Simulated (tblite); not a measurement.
```xyz
14
charge 0, multiplicity 1
O     2.8305   -1.0772   -0.4524
N     2.2982   -0.0282   -0.1586
O     2.8893    1.0079    0.0588
C     0.8593   -0.0113   -0.0603
C     0.2149    1.1739    0.2727
C    -1.1641    1.1849    0.3641
C    -1.8848    0.0236    0.1271
C    -1.2324   -1.1552   -0.2037
C     0.1462   -1.1795   -0.2997
H     0.8023    2.0613    0.4518
H    -1.6792    2.0977    0.6206
H    -2.9619    0.0370    0.2002
H    -1.8001   -2.0545   -0.3864
H     0.6811   -2.0810   -0.5563
```

Work out the structure from the coordinates.

Formula C₆H₅NO₂. As SMILES it reads `O=[N+]([O-])c1ccccc1`. Independent rings (smallest set): 1 of 6 members, 1 of them aromatic. This geometry has C2v symmetry. All atoms lie on one plane. Coordination: 1 N trigonal planar; 6 C trigonal planar.

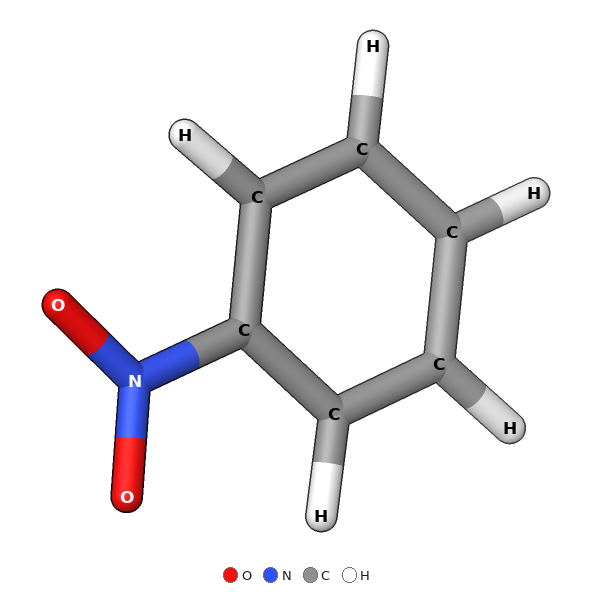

Simulated data, not a measurement (program: tblite).

Time and hardware: the GFN2-xTB harmonic vibrations run behind this (14 atoms in its input) took 0.4 s on one thread of Arm Neoverse V1, with a peak memory of 0.18 GiB. The host was shared, so the time is rough.
